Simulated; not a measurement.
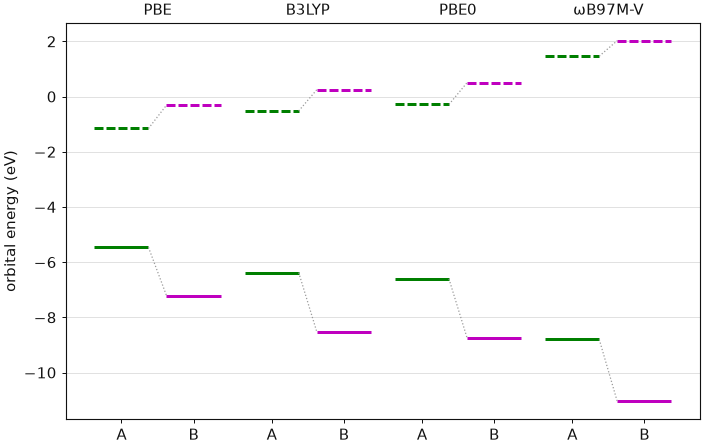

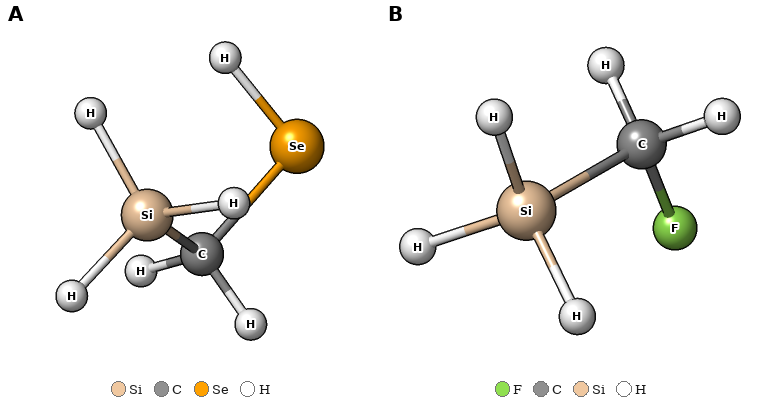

One change: A, CH₆SeSi (SMILES [SiH3]C[SeH]), becomes B, CH₅FSi (SMILES FC[SiH3]). SeH on C is replaced by F. HOMO (solid) and LUMO (dashed) computed in def2-TZVPP at PBE0-D4/def2-TZVP geometries, both minima by their frequencies, gas phase. Empty levels above zero depend strongly on the basis.

> What does the change do to HOMO and LUMO?

PBE: the HOMO falls by 1.75 eV, the LUMO rises by 0.85 eV, and the separation goes from 4.30 to 6.90 eV. B3LYP: the HOMO falls by 2.14 eV, the LUMO rises by 0.77 eV, and the separation goes from 5.86 to 8.76 eV. PBE0: the HOMO falls by 2.13 eV, the LUMO rises by 0.79 eV, and the separation goes from 6.32 to 9.24 eV. ωB97M-V: the HOMO falls by 2.25 eV, the LUMO rises by 0.56 eV, and the separation goes from 10.26 to 13.08 eV.

> Do the functionals agree on the effect?

They agree on the direction for both levels; the HOMO shift lies between −2.25 and −1.75 eV and the LUMO shift between 0.56 and 0.85 eV, while the separations themselves differ by up to 6.2 eV between functionals.
